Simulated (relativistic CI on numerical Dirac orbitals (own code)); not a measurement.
```
atom V  Z=23  charge=4  electrons=19
nucleus A=51  rms_radius_fm=3.6002
hamiltonian dirac-coulomb  breit=on  qed=on  c_scale=1
orbitals kli  potential=per-configuration
slater_scale 0.8
correlation none
mixing on
configurations
  [Ar] 3d
  [He] 2s2 2p5 3s2 3p6 3d2
end
absorption L2,3 T=80 lorentz=0.6 gauss=0.3
crystal_field Oh 10Dq=17550
```

Multiplet model: relativistic Dirac–Coulomb–Breit theory, one configuration a step, Slater integrals scaled by 0.8, 80 K, Voigt broadening (Lorentzian 0.6 eV, Gaussian 0.3 eV full widths), computed with a radial Dirac CI code. Dichroism is for the ground state at zero temperature, magnetised by an exchange field of 10 meV on Sz (linear: z less the mean of x and y).

The L₂,₃ X-ray absorption spectrum that results:

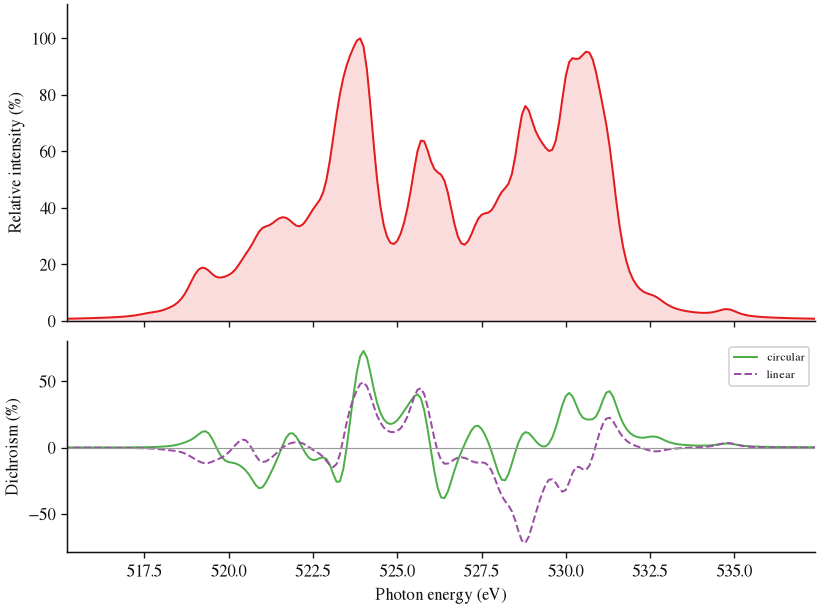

The main maxima lie at 519.2 eV (19), 521.6 eV (37), 523.9 eV (100), 525.7 eV (64), 528.8 eV (76) and 530.6 eV (95), heights in % of the largest; the centroid is at 526.5 eV. The ground state has S = 0.50. The circular dichroism (Δm = −1 less Δm = +1) is largest at 524.0 eV, 73 % of the isotropic maximum. The magnetised ground state has ⟨Lz⟩ = 1.00 and ⟨Sz⟩ = −0.50.

Limits of the model: free-ion energies, so absolute edge positions are off by a few eV from solids.
